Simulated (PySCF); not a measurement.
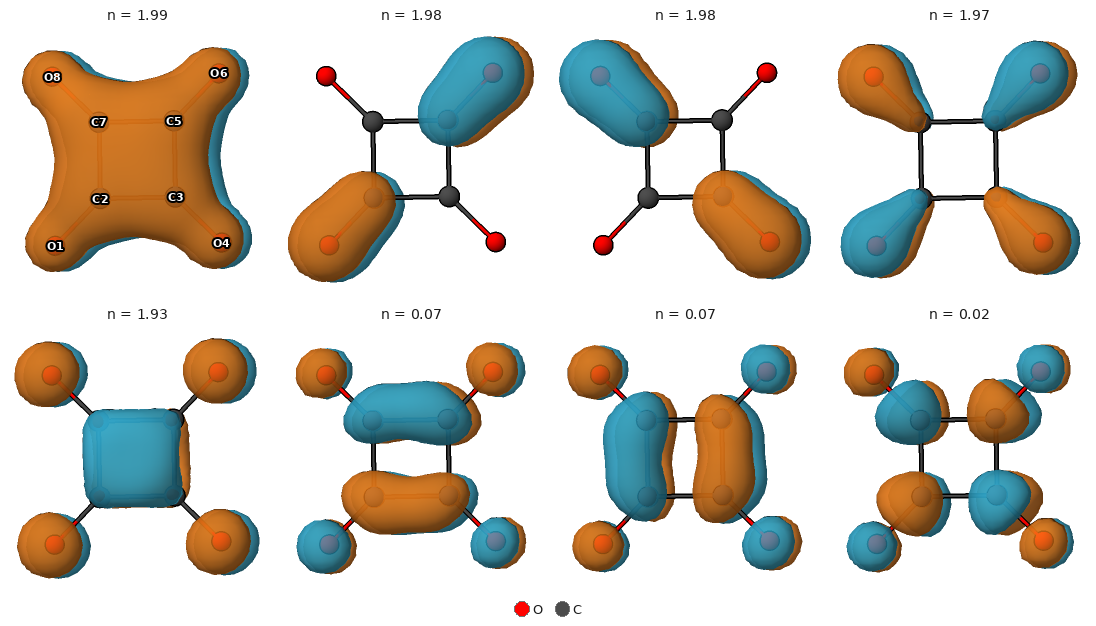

Figure. C4O4, charge −2, SMILES `O=C1C(=O)C([O-])=C1[O-]`. Natural orbitals of the π active space, CASSCF(10,8), singlet state, in order of falling occupation.

Computed with PySCF, cc-pVDZ basis, geometry: GFN2-xTB. No frequency check shows the geometry to be a minimum. The basis has no diffuse functions, which an anion needs.

Geometry (Å), atoms numbered from 1:

```
O1       1.6263    1.6264    0.0000
C2       0.7330    0.7331    0.0000
C3      -0.7331    0.7330    0.0000
O4      -1.6264    1.6262    0.0000
C5      -0.7330   -0.7331    0.0000
O6      -1.6263   -1.6264    0.0000
C7       0.7331   -0.7330    0.0000
O8       1.6264   -1.6263    0.0000
```

Question: How multiconfigurational is the state?

Answer: The leading determinant weighs 0.92; the effective number of unpaired electrons, Σ n²(2−n)², is 0.06; the most occupied of the weakly occupied orbitals holds 0.07 e, as in an ordinary closed-shell π system. The active space lowers the energy by 1.85 eV against Hartree–Fock.

Question: Where does the lowest triplet lie relative to the singlet, at this geometry and within this active space?

Answer: 3.73 eV above it by strongly contracted NEVPT2 (+3.17 eV by CASSCF); a small basis tends to put such gaps a few tenths of an eV too high. This is a vertical energy for π states alone; a state that uses lone pairs or σ orbitals may lie lower.

Run time: the PySCF run behind this (8 atoms in its input) took 44 s (wall time) on one thread of Intel Xeon Platinum 8375C (Ice Lake). The host was shared with other jobs, which can slow a run.
